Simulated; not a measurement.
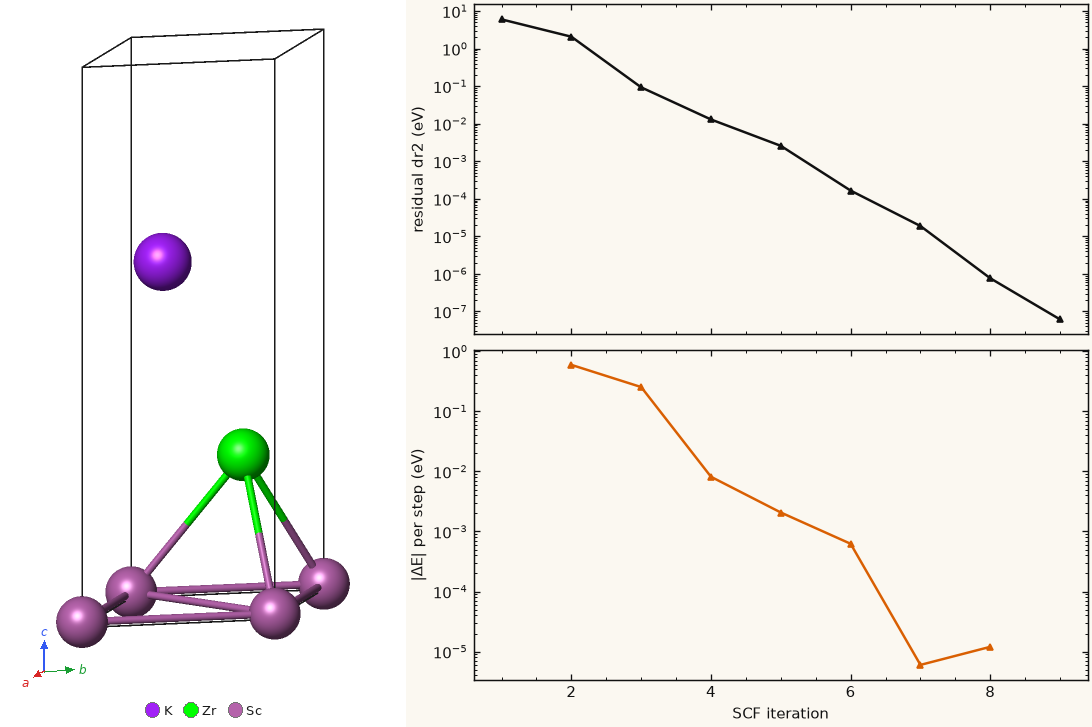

Beside the plot: the structure in its conventional cell.

The plot shows the SCF iterations of a calculation: density residual dr2, step-to-step change of the Harris–Foulkes energy. Energy differences below 3 × 10⁻⁶ eV aren't drawn. The starting density is a sum of atomic densities corrected by a trained network.

KZrSc (3 atoms in the cell, total charge +0.5), run with an electronic-structure code.

```
crystal:
  lattice:
    - [3.3426019433, 0.0, 0.0]
    - [-1.6713009716, 2.8947781976, 0.0]
    - [0.0, 0.0, 9.4670287835]
  atoms:
    - { symbol: K, position: [0.6666666667, 0.3333333333, 0.6300483256] }
    - { symbol: Zr, position: [0.3333333333, 0.6666666667, 0.2629275361] }
    - { symbol: Sc, position: [0.0, 0.0, 0.0099085283] }
basis:
  ecutwfc: 420
kpoints:
  mp_grid: { grid: [18, 18, 6] }
hamiltonian:
  xc: pbe
scf:
  occupations: { method: gaussian, width: 0.1 }
  max_iter: 100
output:
  forces: true
  eigenvalues: true
  stress: true
total_charge: 0.5
```

Launched with:
```bash
dft run input.yaml --threads 1 --pin off --max-ram 2560MiB --backend cpu --events-out ev --progress --plain --runs-dir out
```

### Did the calculation converge?

It converged, after 9 iterations. The residual falls at every step.

### What is the residual at the start and at the end?

It starts near 6 and ends near 6 × 10⁻⁸ eV.

### Is anything amiss with this input?

The input holds a fault (a charge that the system can't hold). The SCF closed all the same, which doesn't make the results meaningful for the real system.

Cost: the run behind this (3 atoms in its input) needed 59 s (wall time) on one thread of Intel Xeon at 2.7 GHz, with a peak memory of 0.6 GiB. The host was shared with other jobs. The program was a development build.
